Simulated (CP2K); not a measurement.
**C2H7NSi (SMILES C=NC[SiH3]) at PBE0/TZV2P-MOLOPT-PBE0-GTH (core potential)**

What is the energy change on altering one bond length of C2H7NSi at PBE0/TZV2P-MOLOPT-PBE0-GTH (core potential)? 

The results are computed with CP2K 2026.2.

2 further runs of the same task are left out: 1 that didn't finish, 1 set aside as unsound or not needed. Runs told in other sessions of the task aren't counted.

**1. The structure to begin with**

C2H7NSi has 11 atoms, charge 0, and is taken as a singlet. SMILES: `C=NC[SiH3]`. The shape is that of a PBE0-D4/def2-TZVP optimisation. This is one conformer, not always the lowest.

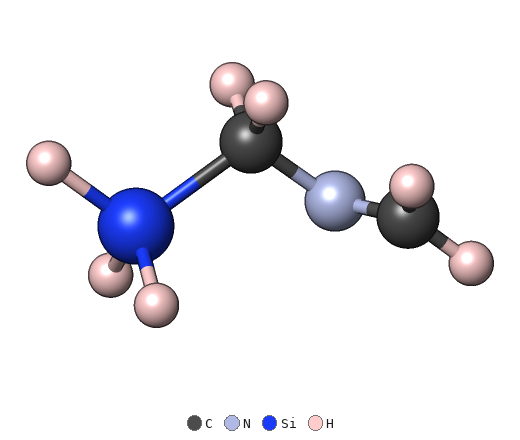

The structure, seen from a chosen angle (carbon dark grey, nitrogen light blue, silicon blue, hydrogen pink).

**2. A single-point energy at PBE0/TZV2P-MOLOPT-PBE0-GTH (core potential)**

The input, mol.inp:

```
&global
   project_name mol
   run_type ENERGY
   print_level MEDIUM
&end global
&force_eval
   method QUICKSTEP
   &dft
      basis_set_file_name BASIS_MOLOPT_UZH
      basis_set_file_name BASIS_ADMM_UZH
      potential_file_name POTENTIAL_UZH
      charge 0
      multiplicity 1
      ! Quickstep
      &qs
         method GPW
         eps_default 1.0E-10
      &end qs
      ! plane-wave cutoff in Ry
      &mgrid
         cutoff 400
         rel_cutoff 50
         ngrids 4
      &end mgrid
      &poisson
         periodic NONE
         poisson_solver MULTIPOLE
      &end poisson
      ! SCF settings
      &scf
         scf_guess ATOMIC
         eps_scf 1.0E-06
         max_scf 80
         added_mos 3
         &diagonalization
            algorithm STANDARD
         &end diagonalization
         &mixing
            method DIRECT_P_MIXING
            alpha 0.4
         &end mixing
      &end scf
      &xc
         &xc_functional
            &pbe
               scale_x 0.75
               scale_c 1.0
            &end pbe
         &end xc_functional
         &hf
            fraction 0.25
            &screening
               eps_schwarz 1.0E-09
               screen_on_initial_p F
            &end screening
            &interaction_potential
               potential_type COULOMB
            &end interaction_potential
            &memory
               max_memory 1050
            &end memory
         &end hf
      &end xc
      &auxiliary_density_matrix_method
         admm_type ADMMS
         exch_correction_func PBEX
      &end auxiliary_density_matrix_method
      &print
         &moments
            periodic F
            reference COM
            max_moment 1
         &end moments
         &mo ON
            energies T
            occupation_numbers T
            ndigits 6
            &each
               qs_scf 0
            &end each
            add_last NUMERIC
         &end mo
         &hirshfeld OFF
         &end hirshfeld
      &end print
   &end dft
   &subsys
      ! vacuum box
      &cell
         abc [angstrom] 9.9 12.2 10.3
         periodic NONE
      &end cell
      &coord
         C     -0.639400     1.869300     0.363900
         N     -0.998600     0.713100     0.018000
         C     -0.299000    -0.417000     0.562600
         Si     0.706300    -1.257400    -0.802700
         H     -1.145900     2.733500    -0.063200
         H      0.166900     2.059000     1.086600
         H     -1.029900    -1.151400     0.917900
         H      0.365200    -0.161700     1.404500
         H      1.729600    -0.311300    -1.319900
         H     -0.179800    -1.683000    -1.914500
         H      1.389900    -2.450100    -0.232400
      &end coord
      &topology
         &center_coordinates
         &end center_coordinates
      &end topology
      &kind C
         basis_set ORB TZV2P-MOLOPT-PBE0-GTH-q4
         basis_set AUX_FIT admm-tzp-q4
         potential GTH-PBE0-q4
      &end kind
      &kind N
         basis_set ORB TZV2P-MOLOPT-PBE0-GTH-q5
         basis_set AUX_FIT admm-tzp-q5
         potential GTH-PBE0-q5
      &end kind
      &kind Si
         basis_set ORB TZV2P-MOLOPT-PBE0-GTH-q4
         basis_set AUX_FIT admm-tzp-q4
         potential GTH-PBE0-q4
      &end kind
      &kind H
         basis_set ORB TZV2P-MOLOPT-PBE0-GTH-q1
         basis_set AUX_FIT admm-tzp-q1
         potential GTH-PBE0-q1
      &end kind
   &end subsys
&end force_eval
```

Run with:

```bash
OMP_NUM_THREADS=1 cp2k.psmp mol.inp > mol.out
```

Log:

```text
CP2K| version string:                                       CP2K version 2026.2
[...]
 GLOBAL| Method name                                                        CP2K
[...]
 GLOBAL| Run type                                                         ENERGY
[...]
 DFT| Spin restricted Kohn-Sham (RKS) calculation                            RKS
 DFT| Multiplicity                                                             1
[...]
 DFT| Charge                                                                   0
[...]
 FUNCTIONAL| PBE:
 QS| Method:                                                                 GPW
[...]
 QS| Density cutoff [a.u.]:                                                200.0
[...]
 QS| Relative density cutoff [a.u.]:                                        25.0
[...]
                             - Atoms:                                         11
[...]
                             - Spherical basis functions:                    214
[...]
 Number of electrons:                                                         24
[...]
     1 P_Mix/Diag. 0.40E+00    5.0     2.34633347       -26.4046575650 -2.64E+01
[...]
    16 DIIS/Diag.  0.51E-06    3.1     0.00000063       -29.3631587485 -5.65E-12
  *** SCF run converged in    16 steps ***
[...]
  Overlap energy of the core charge distribution:               0.00000191101549
  Self energy of the core charge distribution:                -71.33507611537127
  Core Hamiltonian energy:                                     21.19301891570203
  Hartree energy:                                              30.45206426784904
  Exchange-correlation energy:                                 -7.45247987248674
  Hartree-Fock Exchange energy:                                -2.22068785522979
  Total energy:                                               -29.36315874852123
[...]
                     Mulliken Population Analysis
 #  Atom  Element  Kind  Atomic population                           Net charge
       1     C        1          4.040414                             -0.040414
       2     N        2          5.141255                             -0.141255
       3     C        1          4.192148                             -0.192148
       4     Si       3          3.645690                              0.354310
       5     H        4          0.934273                              0.065727
       6     H        4          0.964945                              0.035055
       7     H        4          0.922311                              0.077689
       8     H        4          0.955647                              0.044353
       9     H        4          1.070241                             -0.070241
      10     H        4          1.064031                             -0.064031
      11     H        4          1.069045                             -0.069045
 # Total charge                             24.000000                 -0.000000
[...]
 ENERGY| Total FORCE_EVAL ( QS ) energy [hartree]            -29.363158748521229
[...]
```

It took 53 s on 1 thread of Arm Neoverse V2, shared host; peak memory 1.1 GiB.

**3. The distorted shape, same level**

The input, run.inp:

```
&GLOBAL
  PROJECT_NAME run
  RUN_TYPE ENERGY
  PRINT_LEVEL MEDIUM
&END GLOBAL

&FORCE_EVAL
  METHOD Quickstep
  &DFT
    BASIS_SET_FILE_NAME BASIS_MOLOPT_UZH
    BASIS_SET_FILE_NAME BASIS_ADMM_UZH
    POTENTIAL_FILE_NAME POTENTIAL_UZH
    CHARGE 0
    MULTIPLICITY 1
    &QS
      METHOD GPW
      EPS_DEFAULT 1.0E-10
    &END QS
    &MGRID
      CUTOFF 400
      REL_CUTOFF 50
      NGRIDS 4
    &END MGRID
    &POISSON
      PERIODIC NONE
      POISSON_SOLVER MULTIPOLE
    &END POISSON
    &SCF
      SCF_GUESS ATOMIC
      EPS_SCF 1.0E-06
      MAX_SCF 100
      ADDED_MOS 10
      &DIAGONALIZATION
        ALGORITHM STANDARD
      &END DIAGONALIZATION
      &MIXING
        METHOD DIRECT_P_MIXING
        ALPHA 0.4
      &END MIXING
    &END SCF
    # functional
    &XC
      &XC_FUNCTIONAL
        &PBE
          SCALE_X 0.75
          SCALE_C 1.0
        &END PBE
      &END XC_FUNCTIONAL
      # exact exchange
      &HF
        FRACTION 0.25
        &SCREENING
          EPS_SCHWARZ 1.0E-09
          SCREEN_ON_INITIAL_P F
        &END SCREENING
        &INTERACTION_POTENTIAL
          POTENTIAL_TYPE COULOMB
        &END INTERACTION_POTENTIAL
        &MEMORY
          MAX_MEMORY 1050
        &END MEMORY
      &END HF
    &END XC
    &AUXILIARY_DENSITY_MATRIX_METHOD
      ADMM_TYPE ADMMS
      EXCH_CORRECTION_FUNC PBEX
    &END AUXILIARY_DENSITY_MATRIX_METHOD
    &PRINT
      &MOMENTS
        PERIODIC F
        REFERENCE COM
        MAX_MOMENT 1
      &END MOMENTS
      &MO ON
        ENERGIES T
        OCCUPATION_NUMBERS T
        NDIGITS 6
        &EACH
          QS_SCF 0
        &END EACH
        ADD_LAST NUMERIC
      &END MO
      &HIRSHFELD OFF
      &END HIRSHFELD
    &END PRINT
  &END DFT
  &SUBSYS
    # box in angstrom
    &CELL
      ABC [angstrom] 9.9 12.2 10.5
      PERIODIC NONE
    &END CELL
    &COORD
      C     -0.506460     1.933152     0.530701
      N     -0.865660     0.776952     0.184801
      C     -0.166060    -0.353148     0.729401
      Si     0.839240    -1.193548    -0.635899
      H     -1.012960     2.797352     0.103601
      H      0.299840     2.122852     1.253401
      H     -0.896960    -1.087548     1.084701
      H      0.498140    -0.097848     1.571301
      H      1.862540    -0.247448    -1.153099
      H     -0.179800    -1.683000    -1.914500
      H      1.522840    -2.386248    -0.065599
    &END COORD
    &TOPOLOGY
      &CENTER_COORDINATES
      &END CENTER_COORDINATES
    &END TOPOLOGY
    &KIND C
      BASIS_SET ORB TZV2P-MOLOPT-PBE0-GTH-q4
      BASIS_SET AUX_FIT admm-tzp-q4
      POTENTIAL GTH-PBE0-q4
    &END KIND
    &KIND N
      BASIS_SET ORB TZV2P-MOLOPT-PBE0-GTH-q5
      BASIS_SET AUX_FIT admm-tzp-q5
      POTENTIAL GTH-PBE0-q5
    &END KIND
    &KIND Si
      BASIS_SET ORB TZV2P-MOLOPT-PBE0-GTH-q4
      BASIS_SET AUX_FIT admm-tzp-q4
      POTENTIAL GTH-PBE0-q4
    &END KIND
    &KIND H
      BASIS_SET ORB TZV2P-MOLOPT-PBE0-GTH-q1
      BASIS_SET AUX_FIT admm-tzp-q1
      POTENTIAL GTH-PBE0-q1
    &END KIND
  &END SUBSYS
&END FORCE_EVAL
```

Run with:

```bash
OMP_NUM_THREADS=1 cp2k.psmp -i run.inp -o run.out
```

Log:

```text
CP2K| version string:                                       CP2K version 2026.2
[...]
 GLOBAL| Method name                                                        CP2K
[...]
 GLOBAL| Run type                                                         ENERGY
[...]
 DFT| Spin restricted Kohn-Sham (RKS) calculation                            RKS
 DFT| Multiplicity                                                             1
[...]
 DFT| Charge                                                                   0
[...]
 FUNCTIONAL| PBE:
 QS| Method:                                                                 GPW
[...]
 QS| Density cutoff [a.u.]:                                                200.0
[...]
 QS| Relative density cutoff [a.u.]:                                        25.0
[...]
                             - Atoms:                                         11
[...]
                             - Spherical basis functions:                    214
[...]
 Number of electrons:                                                         24
[...]
     1 P_Mix/Diag. 0.40E+00    5.4     2.16969131       -26.4018690896 -2.64E+01
[...]
    16 DIIS/Diag.  0.50E-06    3.1     0.00000054       -29.3504794292 -6.13E-12
  *** SCF run converged in    16 steps ***
[...]
  Overlap energy of the core charge distribution:               0.00000189717817
  Self energy of the core charge distribution:                -71.33507611537127
  Core Hamiltonian energy:                                     21.07920503279604
  Hartree energy:                                              30.53391639704789
  Exchange-correlation energy:                                 -7.41988583301044
  Hartree-Fock Exchange energy:                                -2.20864080788179
  Total energy:                                               -29.35047942924140
[...]
                     Mulliken Population Analysis
 #  Atom  Element  Kind  Atomic population                           Net charge
       1     C        1          4.040234                             -0.040234
       2     N        2          5.138867                             -0.138867
       3     C        1          4.190814                             -0.190814
       4     Si       3          3.668308                              0.331692
       5     H        4          0.933609                              0.066391
       6     H        4          0.964988                              0.035012
       7     H        4          0.920270                              0.079730
       8     H        4          0.954396                              0.045604
       9     H        4          1.065701                             -0.065701
      10     H        4          1.058584                             -0.058584
      11     H        4          1.064228                             -0.064228
 # Total charge                             24.000000                  0.000000
[...]
 ENERGY| Total FORCE_EVAL ( QS ) energy [hartree]            -29.350479429241403
[...]
```

Wall time 53 s (1 thread of Arm Neoverse V2, shared host); peak memory 1.1 GiB.

**4. What came out**

Level: PBE0/TZV2P-MOLOPT-PBE0-GTH (core potential).

| quantity | value |
| --- | --- |
| first shape: total energy | -29.36316 Eh |
| first shape: dipole moment | 1.59 D |
| first shape: HOMO energy | -7.41 eV |
| first shape: LUMO energy | -0.51 eV |
| first shape: HOMO–LUMO gap | 6.91 eV |
| distorted shape: total energy | -29.35048 Eh |
| distorted shape: dipole moment | 1.92 D |
| distorted shape: HOMO energy | -7.45 eV |
| distorted shape: LUMO energy | -0.54 eV |
| distorted shape: HOMO–LUMO gap | 6.91 eV |
| energy change with the Si4–H10 bond stretched from 1.484 to 1.707 Å | 0.345 eV |

What this shows: With the Si4–H10 bond stretched from 1.484 to 1.707 Å the energy rises by 0.35 eV (8.0 kcal/mol).
